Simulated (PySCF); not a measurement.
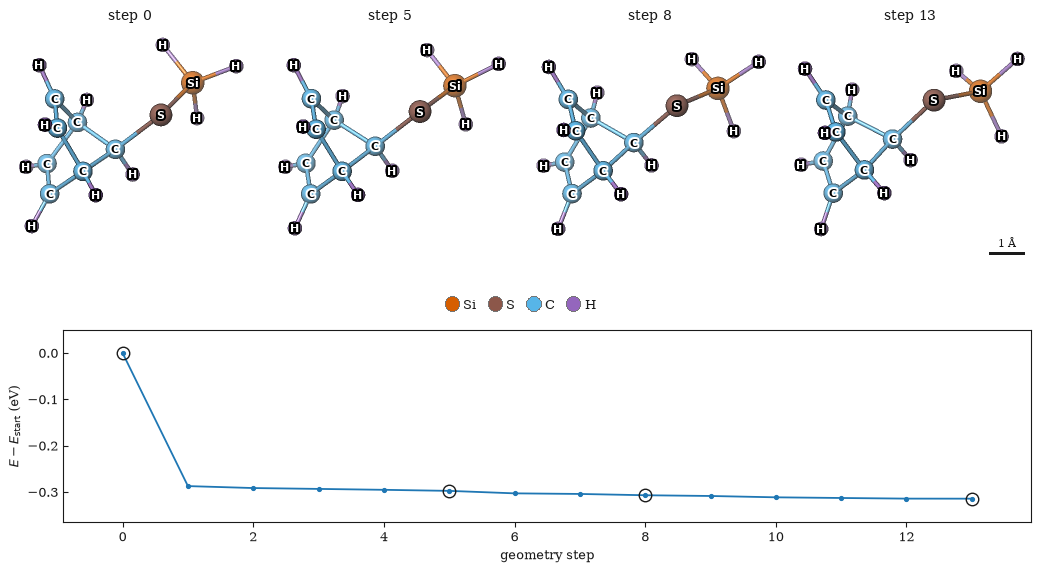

Frames of a relaxation of C7H10SSi, marked on the history of the run. Style: ball-and-stick. Shown from a free direction.

The start comes from GFN2-xTB. Its atoms were then displaced at random by about 0.01 Å.

The calculation used PBE0-D3(BJ)/def2-SVP geometry optimisation, gas phase (PySCF). 

**Describe the path.**

The energy falls by 0.314 eV in 13 geometry steps. An H atom moves most after the best rigid fit: 1.11 Å. By element the largest moves are H 1.11 Å, S 0.47 Å, C 0.35 Å, Si 0.33 Å. Among the contacts that change: H–Si 1.438 → 1.496 Å, C–C 1.494 → 1.551 Å, C–C 1.524 → 1.555 Å, S–Si 2.165 → 2.138 Å. Among the angles between lasting bonds that change: S–Si–H 107.0° → 111.8°, H–Si–H 114.6° → 109.9°, C–C–H 121.2° → 116.9°. Among other motions, torsion angles change about C–S by about 35°. From step 0 to 5: an H atom moves most (0.34 Å), energy −0.297 eV. From step 5 to 8: H atoms move most (0.39 Å), energy −0.009 eV. From step 8 to 13: H atoms move most (0.40 Å), energy −0.007 eV.

Run time: the PBE0-D3(BJ)/def2-SVP geometry optimisation behind this (19 atoms in its input) took 6.5 min on one thread of Intel Xeon Platinum 8175M, with a peak memory of 0.87 GiB. The host was shared with other jobs, which can slow a run.
